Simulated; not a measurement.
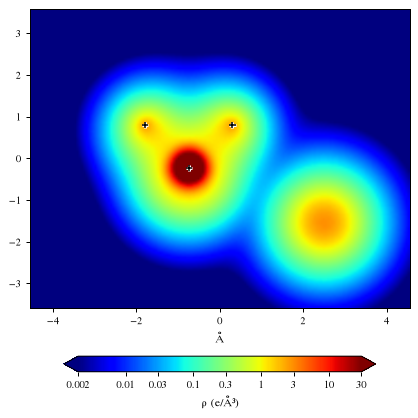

The electron density on a plane through atoms (crosses mark nuclei in the plane).

Method: RKS PBE0-D4/def2-TZVPPD.

Candidates:
A. Li···C2H6O (charge +1)
B. F2
C. C2H2···H2Se

Q: Which system is this?

A: Candidate C: C2H2···H2Se on the plane of atoms H6, Se5 and H7, which holds Se and H. Se–H (1.47 Å): ρ is about 1.4 e/Å³ halfway.

Run times: 3 timed runs behind this (PBE0-D4/def2-TZVPPD) took 0.25 to 1.7 s of wall time each, on 4 threads of AMD EPYC 9R45 or Arm Neoverse V2. Shared hosts; development build.
